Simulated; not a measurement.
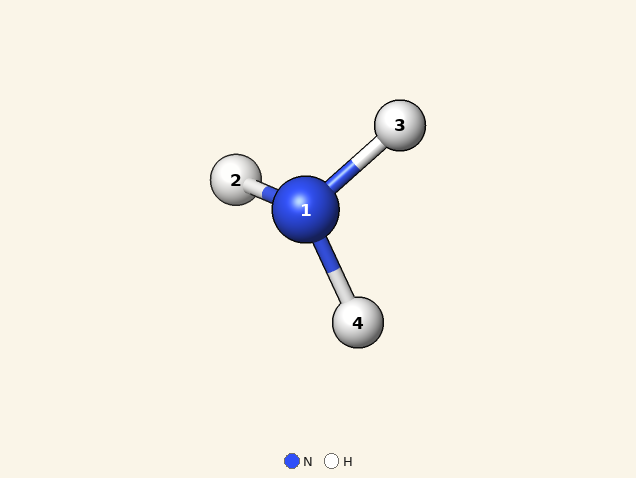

Numbered structure. The computed structure is the end point of a PBE0-D4/def2-TZVP optimisation. No frequency run is at hand to confirm it as a minimum.

What are the angles H2–N1–H3?

```
   angle  degrees
H2–N1–H3    107.1
```

The PBE0-D4/def2-TZVP relaxation behind this (4 atoms in its input) took 0.7 s of wall time on 2 threads (processor not recorded). The program was a development build.
